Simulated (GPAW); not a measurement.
# Where the electrons go in TiRu

TiRu, cubic, space group Pm3̄m (No. 221), with a = 3.081 Å. The map shows the electron density less that of free, spherical, neutral atoms set at the same places, in a plane through a Ru atom and its nearest Ti neighbour. It comes from a density by PBE in GPAW (a 450 eV cutoff and 8 × 8 × 8 k-points). The cell and the atoms were relaxed with PBE first. Red marks more electrons than in the free atoms, blue fewer; grey discs hide the 0.65 Å about each nucleus in or near the plane. Values under −0.14 e/Å³, found near nuclei, share the last colour.

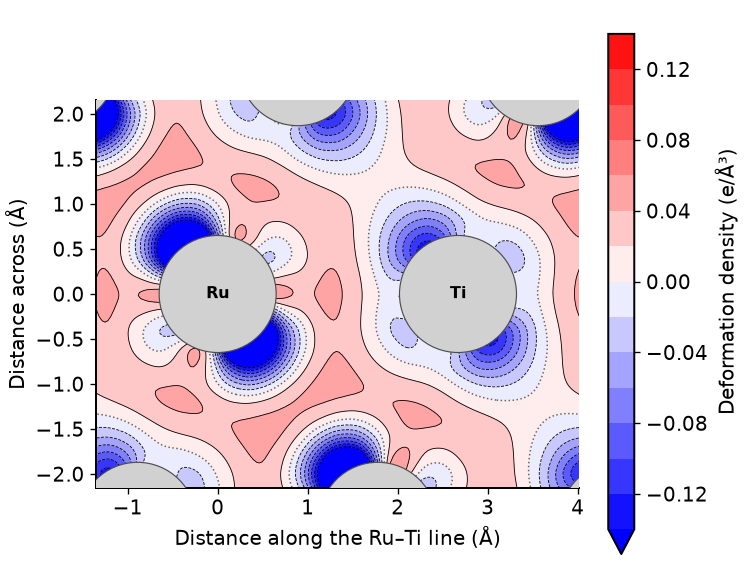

Ru and Ti are 2.67 Å apart. Halfway between them the deformation density is 0.046 e/Å³. The structure is taken as given: this run doesn't tell whether it is the form that the compound takes at room conditions.

Unless a measurement is named, the values are calculated.

Measured cost: 10 s on 4 MPI ranks of Arm Neoverse N1, shared host (GPAW, SCF and density, PBE, TiRu, 2 atoms, k-mesh 8×8×8, cutoff 450 eV).
